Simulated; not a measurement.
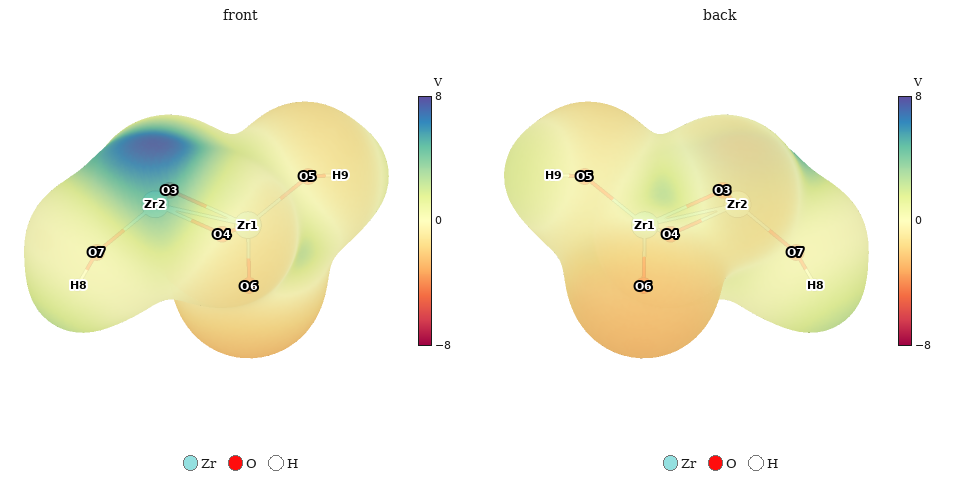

H$_{2}$O$_{5}$Zr$_{2}$. The electrostatic potential painted on the density surface at 0.001 e/bohr³, seen from the front and from behind; the colour scale runs from red (negative) to blue (positive).

Geometry: B3LYP-D4/def2-SVP; core potentials replace the inner electrons of Zr.

These are results of RKS PBE0-D4/def2-TZVP, not measurements.

```tsv
atom	x (Å)	y (Å)	z (Å)
Zr	0.1991	-1.2195	-0.0804
Zr	0.1932	1.8390	-0.2360
O	-0.5460	0.4543	-1.2406
O	0.9889	0.5646	0.8667
O	1.5018	-2.4276	-0.9680
O	-1.0608	-2.0123	0.8787
O	-1.0937	3.0034	0.6407
H	-1.8633	3.1673	1.1935
H	1.6808	-3.3692	-1.0547
```

**Describe the electrostatic potential map.**

The most negative region (about −2.6 V) lies over O6, the most positive (about +7.2 V) over Zr2. O6 is a likely acceptor of a hydrogen bond.

Cost: the PBE0-D4/def2-TZVP single point behind this (9 atoms in its input) took 4.5 s (wall time) on 4 threads of Arm Neoverse V2. The host was shared, so the time is rough. The program was a development build.
